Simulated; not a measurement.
**H4O4Si (SMILES O[Si](O)(O)O): density, localisation and related maps**

Input

```
crystal:
  periodic: [false, false, false]
  atoms:
    - {symbol: O, position_ang: [-0.969063, 0.776327, -1.057561]}
    - {symbol: Si, position_ang: [-0.000026, -0.000002, -0.000043]}
    - {symbol: O, position_ang: [1.527557, 0.433665, -0.372193]}
    - {symbol: O, position_ang: [-0.043146, -1.629307, -0.059865]}
    - {symbol: O, position_ang: [-0.515439, 0.419344, 1.489445]}
    - {symbol: H, position_ang: [-0.639600, 0.869499, -1.952410]}
    - {symbol: H, position_ang: [2.226326, -0.134855, -0.045880]}
    - {symbol: H, position_ang: [-0.768247, -2.056200, 0.398349]}
    - {symbol: H, position_ang: [-0.818362, 1.321538, 1.600168]}
basis:
  gaussian: {orbitals: def2-TZVPP}
hamiltonian: {xc: pbe0, dispersion: d4}
output: {orbitals: {seedname: orbitals}}
```

Launched as:

```sh
dft run in.yaml --threads 2 --pin off --events-out ev --progress --plain --max-ram 32768MiB --backend cpu
```

Geometry: PBE0-D4/def2-TZVP.

Theory: RKS PBE0-D4/def2-TZVPP.

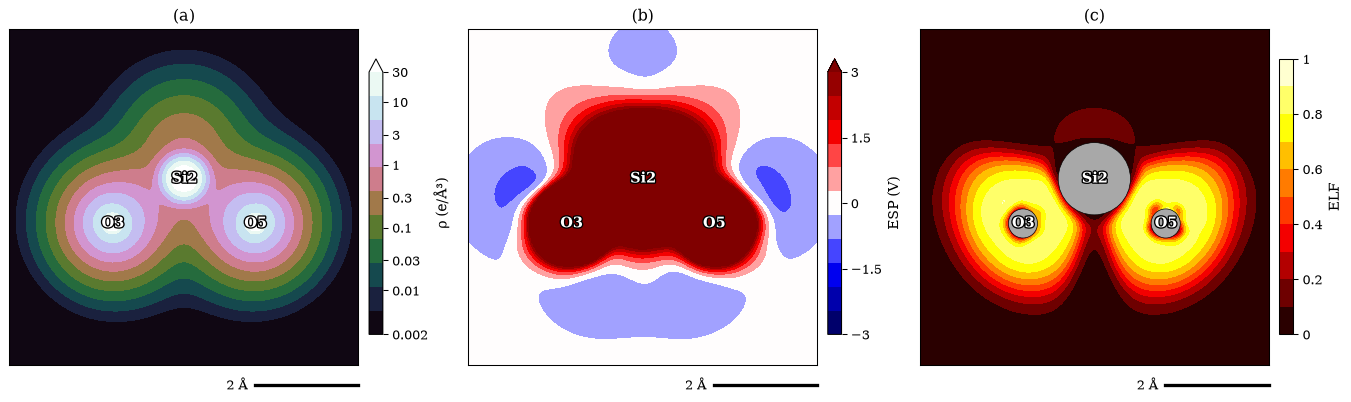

Figure 1. (a) total electron density; (b) molecular electrostatic potential; (c) ELF on the plane of atoms O3, Si2 and O5. Grey discs cover the atomic cores in the ELF map.

Q: What do the fields say about this system?

A:
- The section cuts through Si and O sites.
- Si–O (1.63 Å): ρ at the midpoint is about 1.2 e/Å³; the ELF peaks at about 0.85 between the atoms, as expected for a shared but strongly polarised pair.
- The ELF also peaks beside O3 and O5, away from the bonds: lone-pair regions.
- In this plane, outside the dense part of the molecule, the potential is most negative (−1.0 V) near O3 and O5.

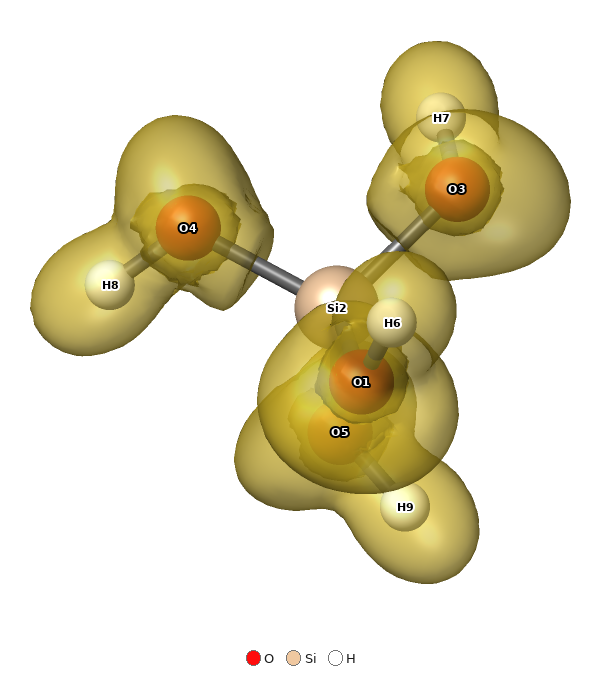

Figure 2. Isosurface of the ELF at 0.75 (yellow), seen at an oblique angle. Only the valence region is drawn (cores and ρ < 0.01 e/Å³ removed).

Q: Describe the localisation domains.

A: The surface consists of four joined regions spread over several atoms (H, O), in which their bonds and any lone pairs are merged. Along the contacts the grid gives the following. O–H (0.96 Å): the ELF climbs to about 1 towards the hydrogen, as it does in any bond to H (a covalent bond by its length).

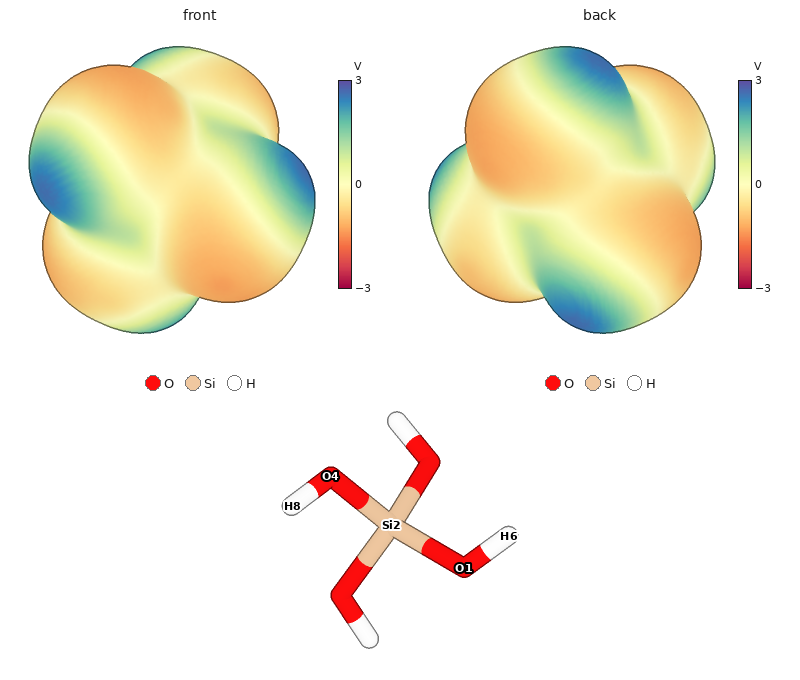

Figure 3. The electrostatic potential painted on the density surface at 0.002 e/bohr³, seen from the front and from behind; red is negative and blue positive. The bare structure is drawn below in the same view.

Q: Which sites attract a positive test charge, and which a negative one?

A: A positive charge is drawn to the negative regions and a negative charge to the positive ones. The most negative region (about −1.3 V, or −30 kcal/mol for a unit charge) lies over O1, O3, O4 and O5, the most positive (about +2.6 V, or +60 kcal/mol for a unit charge) over H6, H7, H8 and H9.

Run time: the PBE0-D4/def2-TZVPP single point behind this (9 atoms in its input) took 5 s of wall time on 2 threads (processor not recorded). The program was a development build.
